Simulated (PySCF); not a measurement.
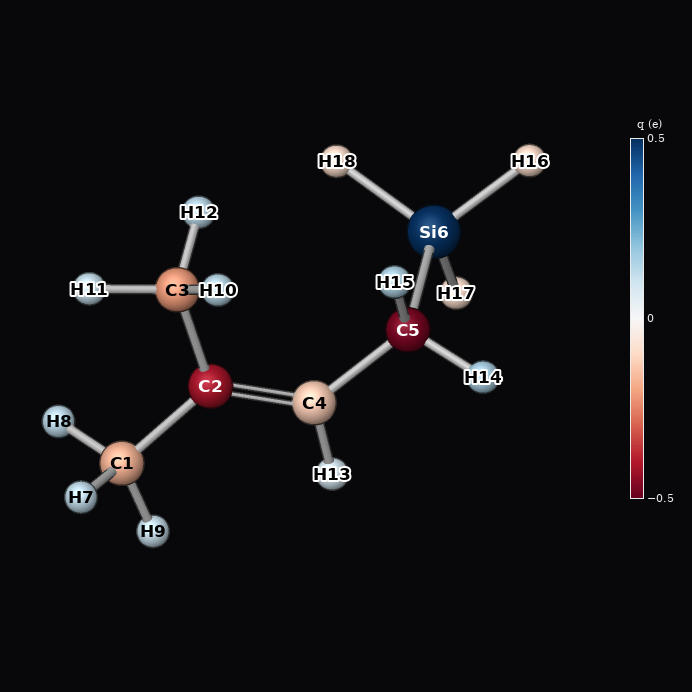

Atoms are coloured by their Mulliken charges. Computed geometry: PBE0-D3(BJ)/def2-SVP optimisation. No frequency run is at hand to confirm it as a minimum. Method: PBE0/pcSseg-1, gas phase (PySCF 2.14.0).

List the Mulliken charges.

```csv
atom,value (e)
C1,−0.17
C2,−0.41
C3,−0.21
C4,−0.12
C5,−0.47
Si6,0.50
H7,0.12
H8,0.13
H9,0.11
H10,0.14
H11,0.12
H12,0.14
H13,0.09
H14,0.16
H15,0.15
H16,−0.09
H17,−0.08
H18,−0.09
```

Mulliken values depend strongly on the basis set and can even reverse the polarity of a bond.

Cost: the PBE0/pcSseg-1 NMR shielding run behind this (18 atoms in its input) needed 20 s of wall time on one thread (processor not recorded).
